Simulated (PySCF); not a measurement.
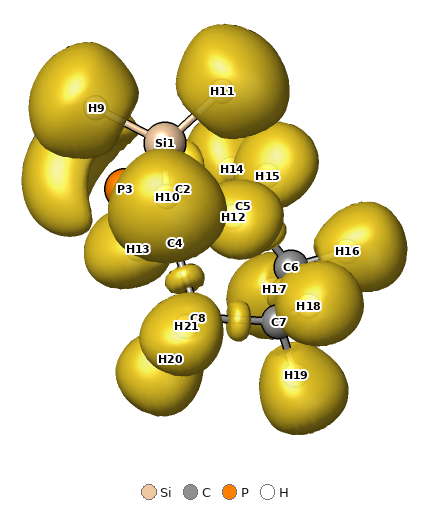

*C$_{6}$H$_{13}$PSi (SMILES [SiH3]/C=P/C1CCCC1). Isosurface of the electron localisation function at 0.85 (yellow), seen at an oblique angle. Core shells and regions of very low density are left out.*

Geometry: GFN2-xTB.

Method: PySCF 2.14.0, PBE0/pcSseg-1, SCF density, gas phase, non-relativistic.

Input file:

```
{"job": {"kind": "nmr", "xc": "PBE0", "basis": "pcSseg-1"}, "charge": 0, "multiplicity": 1}
Si     3.761144    -0.374265    -0.080867
C      1.906795    -0.264629     0.171540
P      1.146589    -0.543044     1.637767
C     -0.668701    -0.272792     1.209781
C     -0.979646     1.182821     0.826822
C     -2.168302     1.064631    -0.121138
C     -1.806964    -0.155386    -0.963952
C     -1.188871    -1.136549     0.038954
H      4.415593    -0.709664     1.181603
H      4.042060    -1.401658    -1.092030
H      4.247375     0.916167    -0.585379
H      1.307932    -0.010081    -0.695874
H     -1.228419    -0.524358     2.117764
H     -1.190355     1.797679     1.701334
H     -0.133480     1.626293     0.296092
H     -2.315429     1.961758    -0.721494
H     -3.080597     0.871407     0.445695
H     -1.071106     0.129370    -1.718395
H     -2.668630    -0.581163    -1.476534
H     -1.943516    -1.834832     0.402401
H     -0.392392    -1.724762    -0.419860
```

Run with:

```sh
OMP_NUM_THREADS=1 python probes_run.py task.json out
```

Question: Identify the bonds, lone pairs and shells in this picture.

Answer: At this value the surface marks out five regions between bonded C–C atoms (shared pairs), two regions between bonded C–P atoms (shared pairs), one region between bonded C–Si atoms (shared pairs), 13 regions around hydrogen nuclei and one lobe on P, pointing away from the bonds (lone pairs).

Values along some short contacts:
C–C (1.52 Å): the ELF peaks at about 0.95 between the atoms; a covalent bond. C–P (1.67 Å): the ELF peaks at about 0.90 between the atoms; localised, covalent bonding.

Time and hardware: the PBE0/pcSseg-1 NMR shielding run behind this (21 atoms in its input) took 60 s of wall time on one thread of Arm Neoverse V1, with a peak memory of 0.92 GiB. The host was shared with other jobs.
